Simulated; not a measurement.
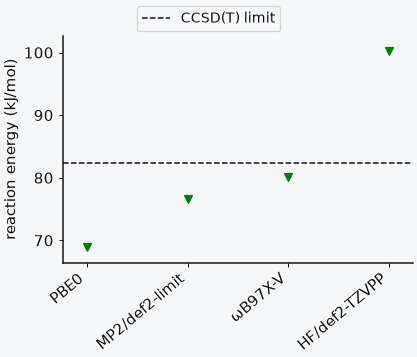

Electronic reaction energy of TiSiH₃O₄Cl₃ (O[Si](O)(O)[O][Ti]([Cl])([Cl])[Cl]) + H₂Se ([SeH2]) → SiH₄SeO₃ (O[Si](O)(O)[SeH]) + TiHOCl₃ ([OH][Ti]([Cl])([Cl])[Cl]) (SMILES in brackets) at several levels (functionals in def2-TZVPP unless a basis is named), isolated molecules at PBE0-D4 triple-zeta geometries, minima by their frequencies, no zero-point or thermal terms. The line is frozen-core CCSD(T) at the basis limit (MP2 extrapolated from triple and quadruple zeta, plus CCSD(T) less MP2 in a smaller set). No dispersion term is added to PBE0. The limit lies 7.5 kJ/mol from CCSD(T)/def2-TZVPP, so the line itself is uncertain by a part of that.

Question: What do zero-point energy and temperature add?

Answer: Zero-point change 5.3 kJ/mol; at 298.15 K and 1 bar the CCSD(T) limit plus thermal terms gives an enthalpy of reaction of 86.8 and a free energy of 82.7 kJ/mol (harmonic PBE0-D4 modes, ideal gas).

Question: Which level comes closest to the line (CCSD(T) limit), and which misses most?

Answer: Closest ωB97X-V (80.1 kJ/mol), against 82.3 kJ/mol; farthest HF/def2-TZVPP (100.2 kJ/mol).

Note: no scalar relativity up to krypton; outer-core shells are correlated without core-valence functions, which makes the correlated values less sure; one conformer of each flexible molecule.
